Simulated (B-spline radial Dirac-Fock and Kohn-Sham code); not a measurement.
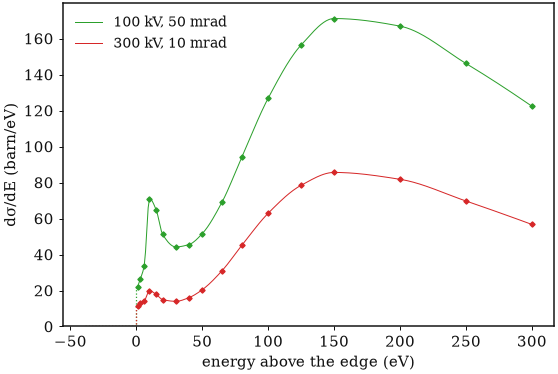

Energy-differential cross section of an inner-shell edge in electron energy loss, for the beam voltage and collection angle in the key. The figure is for atomic Rn, N6 (4f5/2) edge at 238.0 eV. Computed with a B-spline radial atomic code: the first Born approximation on oscillator strengths in a Dirac–Hartree–Slater potential with a Latter tail, continuum alone (no white lines or fine structure).

**What shape has the edge at 100 kV, 50 mrad?**

A delayed maximum about 150 eV above the edge; the outgoing g wave must pass a centrifugal barrier.

**What partial cross section goes with a 100 eV window at 100 kV, 50 mrad?**

6730 barn.
